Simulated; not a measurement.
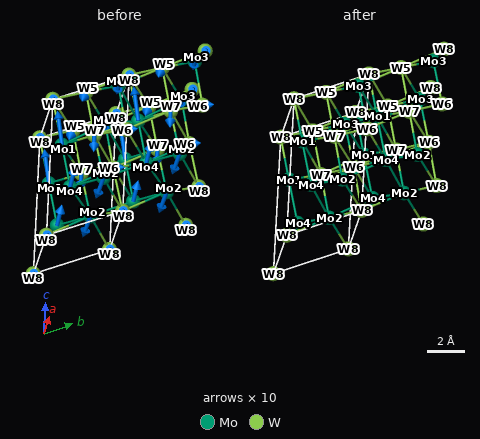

The structure of solid MoW (a generated structure, set up in P1) (coarse preliminary run) before (left) and after (right) a relaxation, at one scale. The blue arrows give the displacements (the part carried along by the change of the cell is left out), magnified 10 times.

The picture is a ball-and-stick view of the cell of the calculation, reduced to other axes, repeated 2 × 2 × 1 with one cell outlined, seen from a free direction. Lengths and directions refer to the drawn axes.

The calculation used an electronic-structure code, DFT PBE, scalar-relativistic, plane waves, PAW. (plane-wave cutoff 420 eV; k-point mesh 6 × 6 × 6; occupations gaussian; smearing width 0.2 eV; no spin polarisation; cell and atoms relaxed; force threshold 0.025 eV/Å; at most 60 steps)

### Summarise the run.

The run was cut off at its time limit before the relaxation converged, so the last structure is only a point on the way. After 1 geometry step the energy has fallen by 43.4 meV per atom. Largest force component: 1.6 eV/Å at the start, 0.8 eV/Å at the end. Pressure: −1.59 GPa at the start and 4.93 GPa at the end. Mo1 moves most relative to the cell: 0.20 Å roughly along [0 −1 3]. By element the largest moves are Mo 0.20 Å, W 0.11 Å. Cell: a 4.515 → 4.478 Å (−0.8 %), b 4.542 → 4.485 Å (−1.2 %), c 7.668 → 7.703 Å (+0.5 %), α 73.6° → 72.7°, β 73.2° → 73.0°, γ 60.5° → 59.9°. Volume −2.7 %. Among the contacts that change: Mo1–Mo3 2.903 → 2.690 Å, Mo2–Mo4 2.891 → 2.695 Å, Mo1–W5 3.301 → 3.112 Å, Mo2–W6 3.037 → 3.225 Å. The space group stays P1 (No. 1).

Timing: the PBE cell relaxation behind this (8 atoms in its input) was stopped at its time limit after 9.5 min of wall time on one thread of Intel Xeon at 2.5 GHz (Skylake/Cascade Lake), with a peak memory of 0.9 GiB. Launch command: `dft run input.yaml --threads 1 --pin off --max-ram 2560MiB --backend cpu --events-out ev --progress --plain --runs-dir out`. The host was shared with other jobs. The program was a development build.
